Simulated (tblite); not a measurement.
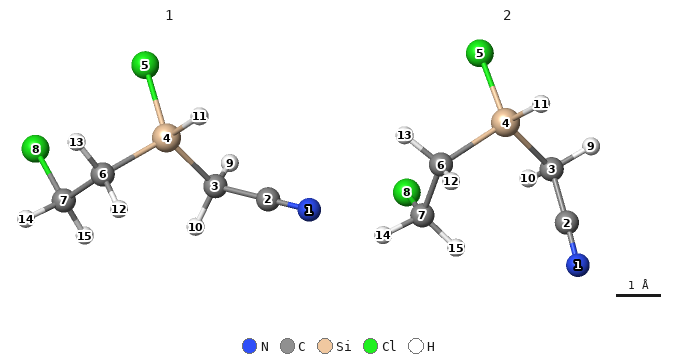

Two geometries of C$_{4}$H$_{7}$Cl$_{2}$NSi, drawn at one scale. One is the start of a relaxation, the other its converged end. The picture is a ball-and-stick view, seen face on.

Method: GFN2-xTB geometry optimisation, gas phase (tblite). 

**Which one is relaxed?**

Structure 2 is the relaxed one. The largest move after the best rigid fit is that of N1, 2.10 Å. Largest moves by element: N 2.10 Å, H 1.38 Å, Cl 1.30 Å, C 1.11 Å, Si 0.36 Å. Near-neighbour distances that change, for instance: Si4–Cl5 2.113 → 2.015 Å, Si4–C6 1.839 → 1.916 Å, C3–Si4 1.852 → 1.922 Å, C2–C3 1.485 → 1.428 Å. Among the angles between lasting bonds that change: H12–C6–H13 112.1° → 106.7°, C6–C7–H14 107.1° → 111.6°, Si4–C3–H10 113.8° → 110.4°. Among other motions, groups turn about C3–Si4 by about 55°, Si4–C6 by about 35°. The energy falls by 11.5 kcal/mol in 115 geometry steps.

Time and hardware: the GFN2-xTB geometry optimisation behind this (15 atoms in its input) took 1.8 s of wall time on one thread of Arm Neoverse N1, with a peak memory of 0.18 GiB. The host was shared, so the time is rough.
